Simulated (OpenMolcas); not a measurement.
**Run report: PbTe, single-point calculation (part 2 of 3)**

PbTe, multiplicity 3; SVWN5/def2-TZVPP, UKS (OpenMolcas 26.06). The geometry is that of the parent species in another charge or spin state. The geometry comes from this level: PBE0-D4/def2-TZVP.

Geometry of the input (Å):
```
Te -0.0000  0.0000  -0.0090
Pb 0.0000  -0.0000  2.5809
```

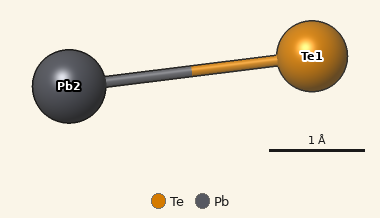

The structure as given in the input (ball-and-stick view, seen at an oblique angle; atoms are numbered from 1 in the order of the input). Sticks mark near contacts.

## Output, continued
```
      Basis set list:
        1 TE1    1s                 21 TE1    2pz                41 TE1    4f1-               61 PB2    2px                81 PB2    3d1+
        2 TE1    1s                 22 TE1    3d2-               42 TE1    4f1-               62 PB2    2py                82 PB2    3d1+
        3 TE1    1s                 23 TE1    3d2-               43 TE1    4f0                63 PB2    2py                83 PB2    3d1+
        4 TE1    1s                 24 TE1    3d2-               44 TE1    4f0                64 PB2    2py                84 PB2    3d2+
        5 TE1    1s                 25 TE1    3d1-               45 TE1    4f1+               65 PB2    2py                85 PB2    3d2+
        6 TE1    1s                 26 TE1    3d1-               46 TE1    4f1+               66 PB2    2py                86 PB2    3d2+
        7 TE1    2px                27 TE1    3d1-               47 TE1    4f2+               67 PB2    2pz                87 PB2    4f3-
        8 TE1    2px                28 TE1    3d0                48 TE1    4f2+               68 PB2    2pz                88 PB2    4f3-
        9 TE1    2px                29 TE1    3d0                49 TE1    4f3+               69 PB2    2pz                89 PB2    4f2-
       10 TE1    2px                30 TE1    3d0                50 TE1    4f3+               70 PB2    2pz                90 PB2    4f2-
       11 TE1    2px                31 TE1    3d1+               51 PB2    1s                 71 PB2    2pz                91 PB2    4f1-
       12 TE1    2py                32 TE1    3d1+               52 PB2    1s                 72 PB2    3d2-               92 PB2    4f1-
       13 TE1    2py                33 TE1    3d1+               53 PB2    1s                 73 PB2    3d2-               93 PB2    4f0
       14 TE1    2py                34 TE1    3d2+               54 PB2    1s                 74 PB2    3d2-               94 PB2    4f0
       15 TE1    2py                35 TE1    3d2+               55 PB2    1s                 75 PB2    3d1-               95 PB2    4f1+
       16 TE1    2py                36 TE1    3d2+               56 PB2    1s                 76 PB2    3d1-               96 PB2    4f1+
       17 TE1    2pz                37 TE1    4f3-               57 PB2    2px                77 PB2    3d1-               97 PB2    4f2+
       18 TE1    2pz                38 TE1    4f3-               58 PB2    2px                78 PB2    3d0                98 PB2    4f2+
       19 TE1    2pz                39 TE1    4f2-               59 PB2    2px                79 PB2    3d0                99 PB2    4f3+
       20 TE1    2pz                40 TE1    4f2-               60 PB2    2px                80 PB2    3d0               100 PB2    4f3+

  Index Energy  Occupation Coefficients ...

    1   -6.0348    1.0000          1 TE1    1s     ( 0.896),     2 TE1    1s     (-1.467),     3 TE1    1s     ( 0.857),

    2   -5.3144    1.0000         52 PB2    1s     (-0.944),    53 PB2    1s     ( 1.029),

    3   -4.2192    1.0000          8 TE1    2px    ( 1.081),

    4   -4.2077    1.0000         18 TE1    2pz    ( 1.082),

    5   -4.2025    1.0000         13 TE1    2py    ( 1.082),

    6   -3.1931    1.0000         58 PB2    2px    ( 1.126),

    7   -3.1836    1.0000         68 PB2    2pz    ( 1.127),

    8   -3.1800    1.0000         63 PB2    2py    ( 1.127),

    9   -1.5114    1.0000         28 TE1    3d0    ( 0.593),    34 TE1    3d2+   (-0.680),

   10   -1.5091    1.0000         31 TE1    3d1+   ( 0.903),

   11   -1.5043    1.0000         22 TE1    3d2-   (-0.904),

   12   -1.4951    1.0000         28 TE1    3d0    (-0.680),    34 TE1    3d2+   (-0.595),

   13   -1.4948    1.0000         25 TE1    3d1-   (-0.905),

   14   -0.7898    1.0000         78 PB2    3d0    (-0.738),    84 PB2    3d2+   ( 0.484),

   15   -0.7850    1.0000         81 PB2    3d1+   (-0.894),

   16   -0.7799    1.0000         72 PB2    3d2-   (-0.897),

   17   -0.7760    1.0000         78 PB2    3d0    (-0.469),    84 PB2    3d2+   (-0.755),

   18   -0.7726    1.0000         75 PB2    3d1-   (-0.895),

   19   -0.5940    1.0000          2 TE1    1s     ( 0.602),     3 TE1    1s     (-0.505),     5 TE1    1s     ( 0.733),     6 TE1    1s     ( 0.368),

   20   -0.4515    1.0000          5 TE1    1s     ( 0.396),    53 PB2    1s     ( 0.610),    55 PB2    1s     (-0.768),

   21   -0.2600    1.0000          8 TE1    2px    (-0.411),     9 TE1    2px    ( 0.338),    10 TE1    2px    ( 0.513),

   22   -0.2405    1.0000         18 TE1    2pz    (-0.369),    19 TE1    2pz    ( 0.311),    20 TE1    2pz    ( 0.420),    55 PB2    1s     (-0.219),
                                  56 PB2    1s     (-0.309),    68 PB2    2pz    ( 0.279),    69 PB2    2pz    (-0.219),    70 PB2    2pz    (-0.253),

   23   -0.2300    1.0000         13 TE1    2py    ( 0.395),    14 TE1    2py    (-0.330),    15 TE1    2py    (-0.473),    16 TE1    2py    (-0.237),

   24   -0.1390    1.0000         58 PB2    2px    (-0.400),    59 PB2    2px    ( 0.317),    60 PB2    2px    ( 0.556),    61 PB2    2px    ( 0.303),

   25   -0.1253    0.0000         63 PB2    2py    ( 0.380),    64 PB2    2py    (-0.297),    65 PB2    2py    (-0.525),    66 PB2    2py    (-0.347),

   26   -0.0396    0.0000          6 TE1    1s     ( 0.620),    21 TE1    2pz    ( 0.609),    56 PB2    1s     (-0.463),    70 PB2    2pz    ( 0.490),
                                  71 PB2    2pz    ( 0.723),

   27    0.0613    0.0000         70 PB2    2pz    (-0.820),    71 PB2    2pz    ( 1.240),

   28    0.0683    0.0000         60 PB2    2px    ( 1.024),    61 PB2    2px    (-1.302),

   29    0.0722    0.0000         65 PB2    2py    (-1.109),    66 PB2    2py    ( 1.395),

   30    0.0983    0.0000          6 TE1    1s     ( 1.328),    21 TE1    2pz    ( 1.684),    56 PB2    1s     (-1.229),

   31    0.1096    0.0000         24 TE1    3d2-   ( 0.539),    74 PB2    3d2-   ( 0.817),

   32    0.1112    0.0000         36 TE1    3d2+   ( 0.530),    56 PB2    1s     ( 0.534),    70 PB2    2pz    (-0.478),    86 PB2    3d2+   ( 0.770),

   33    0.1265    0.0000         10 TE1    2px    (-0.855),    11 TE1    2px    ( 1.462),    61 PB2    2px    (-1.103),

   34    0.1303    0.0000         55 PB2    1s     ( 1.942),    56 PB2    1s     (-2.398),

   35    0.1319    0.0000         10 TE1    2px    (-0.869),    11 TE1    2px    ( 0.878),    83 PB2    3d1+   (-0.669),

   36    0.1373    0.0000         15 TE1    2py    (-1.068),    16 TE1    2py    ( 1.653),    66 PB2    2py    (-0.992),

   37    0.1465    0.0000         15 TE1    2py    (-0.700),    16 TE1    2py    ( 0.535),    77 PB2    3d1-   (-0.784),

   38    0.1986    0.0000         24 TE1    3d2-   (-0.851),    74 PB2    3d2-   ( 0.781),

   39    0.1999    0.0000         36 TE1    3d2+   (-0.835),    86 PB2    3d2+   ( 0.786),

   40    0.2522    0.0000         20 TE1    2pz    (-1.571),    56 PB2    1s     ( 0.898),    70 PB2    2pz    (-1.732),    80 PB2    3d0    ( 1.483),

   41    0.3060    0.0000         11 TE1    2px    (-0.988),    33 TE1    3d1+   (-1.105),    83 PB2    3d1+   (-1.284),

   42    0.3183    0.0000         16 TE1    2py    (-0.979),    27 TE1    3d1-   (-1.126),    77 PB2    3d1-   (-1.252),

   43    0.3192    0.0000          6 TE1    1s     (-1.320),    55 PB2    1s     (-1.967),    56 PB2    1s     ( 1.686),    71 PB2    2pz    (-1.055),

--

      All orbitals with orbital energies smaller than  E(LUMO)+0.5 are printed

++    Molecular orbitals:
      -------------------

      Title: UKS-DFT orbitals (beta)

      Molecular orbitals for symmetry species 1: a

      Basis set list:
        1 TE1    1s                 21 TE1    2pz                41 TE1    4f1-               61 PB2    2px                81 PB2    3d1+
        2 TE1    1s                 22 TE1    3d2-               42 TE1    4f1-               62 PB2    2py                82 PB2    3d1+
        3 TE1    1s                 23 TE1    3d2-               43 TE1    4f0                63 PB2    2py                83 PB2    3d1+
        4 TE1    1s                 24 TE1    3d2-               44 TE1    4f0                64 PB2    2py                84 PB2    3d2+
        5 TE1    1s                 25 TE1    3d1-               45 TE1    4f1+               65 PB2    2py                85 PB2    3d2+
        6 TE1    1s                 26 TE1    3d1-               46 TE1    4f1+               66 PB2    2py                86 PB2    3d2+
        7 TE1    2px                27 TE1    3d1-               47 TE1    4f2+               67 PB2    2pz                87 PB2    4f3-
        8 TE1    2px                28 TE1    3d0                48 TE1    4f2+               68 PB2    2pz                88 PB2    4f3-
        9 TE1    2px                29 TE1    3d0                49 TE1    4f3+               69 PB2    2pz                89 PB2    4f2-
       10 TE1    2px                30 TE1    3d0                50 TE1    4f3+               70 PB2    2pz                90 PB2    4f2-
       11 TE1    2px                31 TE1    3d1+               51 PB2    1s                 71 PB2    2pz                91 PB2    4f1-
       12 TE1    2py                32 TE1    3d1+               52 PB2    1s                 72 PB2    3d2-               92 PB2    4f1-
       13 TE1    2py                33 TE1    3d1+               53 PB2    1s                 73 PB2    3d2-               93 PB2    4f0
       14 TE1    2py                34 TE1    3d2+               54 PB2    1s                 74 PB2    3d2-               94 PB2    4f0
       15 TE1    2py                35 TE1    3d2+               55 PB2    1s                 75 PB2    3d1-               95 PB2    4f1+
       16 TE1    2py                36 TE1    3d2+               56 PB2    1s                 76 PB2    3d1-               96 PB2    4f1+
       17 TE1    2pz                37 TE1    4f3-               57 PB2    2px                77 PB2    3d1-               97 PB2    4f2+
       18 TE1    2pz                38 TE1    4f3-               58 PB2    2px                78 PB2    3d0                98 PB2    4f2+
       19 TE1    2pz                39 TE1    4f2-               59 PB2    2px                79 PB2    3d0                99 PB2    4f3+
       20 TE1    2pz                40 TE1    4f2-               60 PB2    2px                80 PB2    3d0               100 PB2    4f3+

  Index Energy  Occupation Coefficients ...

    1   -6.0322    1.0000          1 TE1    1s     ( 0.896),     2 TE1    1s     (-1.467),     3 TE1    1s     ( 0.856),

    2   -5.3129    1.0000         52 PB2    1s     (-0.944),    53 PB2    1s     ( 1.028),

    3   -4.2145    1.0000          8 TE1    2px    ( 1.082),

    4   -4.2062    1.0000         18 TE1    2pz    ( 1.082),

    5   -4.2004    1.0000         13 TE1    2py    ( 1.083),

    6   -3.1920    1.0000         58 PB2    2px    ( 1.127),

    7   -3.1829    1.0000         68 PB2    2pz    ( 1.127),

    8   -3.1772    1.0000         63 PB2    2py    ( 1.128),

    9   -1.5051    1.0000         28 TE1    3d0    ( 0.660),    34 TE1    3d2+   (-0.619),

   10   -1.5038    1.0000         31 TE1    3d1+   ( 0.905),

   11   -1.4984    1.0000         22 TE1    3d2-   (-0.906),

   12   -1.4925    1.0000         25 TE1    3d1-   ( 0.905),

   13   -1.4924    1.0000         28 TE1    3d0    (-0.617),    34 TE1    3d2+   (-0.662),

   14   -0.7877    1.0000         78 PB2    3d0    (-0.749),    84 PB2    3d2+   ( 0.471),

   15   -0.7827    1.0000         81 PB2    3d1+   (-0.896),

   16   -0.7747    1.0000         72 PB2    3d2-   (-0.901),

   17   -0.7704    1.0000         78 PB2    3d0    (-0.458),    84 PB2    3d2+   (-0.767),

   18   -0.7682    1.0000         75 PB2    3d1-   ( 0.898),

   19   -0.5743    1.0000          2 TE1    1s     (-0.604),     3 TE1    1s     ( 0.510),     5 TE1    1s     (-0.730),

   20   -0.4351    1.0000          5 TE1    1s     ( 0.409),    53 PB2    1s     ( 0.616),    55 PB2    1s     (-0.776),

   21   -0.2280    1.0000         18 TE1    2pz    (-0.369),    19 TE1    2pz    ( 0.314),    20 TE1    2pz    ( 0.416),    21 TE1    2pz    ( 0.210),
                                  55 PB2    1s     (-0.213),    56 PB2    1s     (-0.320),    68 PB2    2pz    ( 0.283),    69 PB2    2pz    (-0.229),
                                  70 PB2    2pz    (-0.241),

   22   -0.2264    1.0000          8 TE1    2px    (-0.396),     9 TE1    2px    ( 0.336),    10 TE1    2px    ( 0.463),    11 TE1    2px    ( 0.241),

   23   -0.2133    0.0000         13 TE1    2py    ( 0.400),    14 TE1    2py    (-0.337),    15 TE1    2py    (-0.468),    16 TE1    2py    (-0.259),

   24   -0.1204    0.0000         58 PB2    2px    (-0.393),    59 PB2    2px    ( 0.322),    60 PB2    2px    ( 0.520),    61 PB2    2px    ( 0.326),

   25   -0.0992    0.0000         16 TE1    2py    (-0.260),    63 PB2    2py    (-0.383),    64 PB2    2py    ( 0.315),    65 PB2    2py    ( 0.479),
                                  66 PB2    2py    ( 0.398),

   26   -0.0293    0.0000          6 TE1    1s     ( 0.612),    21 TE1    2pz    ( 0.633),    56 PB2    1s     (-0.450),    70 PB2    2pz    ( 0.437),
                                  71 PB2    2pz    ( 0.757),

   27    0.0730    0.0000         70 PB2    2pz    (-0.953),    71 PB2    2pz    ( 1.312),

   28    0.0774    0.0000         60 PB2    2px    ( 1.077),    61 PB2    2px    (-1.364),

   29    0.0834    0.0000         65 PB2    2py    (-1.117),    66 PB2    2py    ( 1.360),

   30    0.1072    0.0000          6 TE1    1s     ( 1.364),    21 TE1    2pz    ( 1.768),    56 PB2    1s     (-1.476),

   31    0.1320    0.0000         55 PB2    1s     (-0.971),    56 PB2    1s     ( 1.269),    86 PB2    3d2+   ( 0.730),

   32    0.1331    0.0000         24 TE1    3d2-   ( 0.537),    74 PB2    3d2-   ( 0.822),

   33    0.1406    0.0000         10 TE1    2px    (-1.051),    11 TE1    2px    ( 1.642),    61 PB2    2px    (-1.037),

   34    0.1463    0.0000         15 TE1    2py    ( 1.137),    16 TE1    2py    (-1.699),    66 PB2    2py    ( 1.029),

   35    0.1474    0.0000         55 PB2    1s     (-1.756),    56 PB2    1s     ( 2.038),

   36    0.1503    0.0000         10 TE1    2px    (-0.696),    11 TE1    2px    ( 0.550),    83 PB2    3d1+   (-0.764),

   37    0.1630    0.0000         15 TE1    2py    (-0.586),    27 TE1    3d1-   ( 0.416),    77 PB2    3d1-   (-0.782),

   38    0.2236    0.0000         24 TE1    3d2-   (-0.854),    74 PB2    3d2-   ( 0.780),

   39    0.2250    0.0000         36 TE1    3d2+   (-0.846),    86 PB2    3d2+   ( 0.772),

   40    0.2684    0.0000         20 TE1    2pz    (-1.575),    56 PB2    1s     ( 0.927),    70 PB2    2pz    (-1.712),    80 PB2    3d0    ( 1.519),

--

++    Molecular charges:
      ------------------

      Mulliken charges per centre and basis function type
      ---------------------------------------------------

                            TE1                     PB2
                     alpha        beta       alpha        beta
      1s           1.9811      1.9762      1.9759      1.9775
      2px          1.9791      1.8202      1.9786      1.1585
      2pz          1.6995      1.7028      1.3209      1.3224
      2py          1.8241      1.0008      1.1565      1.0001
      3d2+         1.0006      1.0001      1.0000      1.0002
      3d1+         1.0282      1.0059      1.0081      1.0112
      3d0          1.0105      1.0094      1.0071      1.0060
      3d1-         1.0051      1.0007      1.0104      0.9979
      3d2-         1.0000      1.0000      0.9999      0.9999
      4f3+         0.0003      0.0000      0.0001      0.0000
      4f2+         0.0002      0.0001      0.0001      0.0001
      4f1+         0.0024      0.0009      0.0032      0.0032
      4f0          0.0014      0.0018      0.0026      0.0034
      4f1-         0.0008      0.0004      0.0029      0.0001
      4f2-         0.0000      0.0000      0.0000      0.0000
      4f3-         0.0002      0.0000      0.0000      0.0000
      Total       12.5335     11.5194     11.4665     10.4806
      Total             24.0529                 21.9471

      Charge           -0.0529                  0.0529

      Total electronic charge=   46.000000

      Total            charge=   -0.000000
--

++    Molecular orbitals:
      -------------------

      Title: Natural orbitals

      Molecular orbitals for symmetry species 1: a
```

Time and hardware: a run of the OpenMolcas calculation behind this (2 atoms in its input) took 23 s of wall time on one thread of Arm Neoverse V1. Launch command: `pymolcas test.inp > test.log`. The host was shared, so the time is rough.
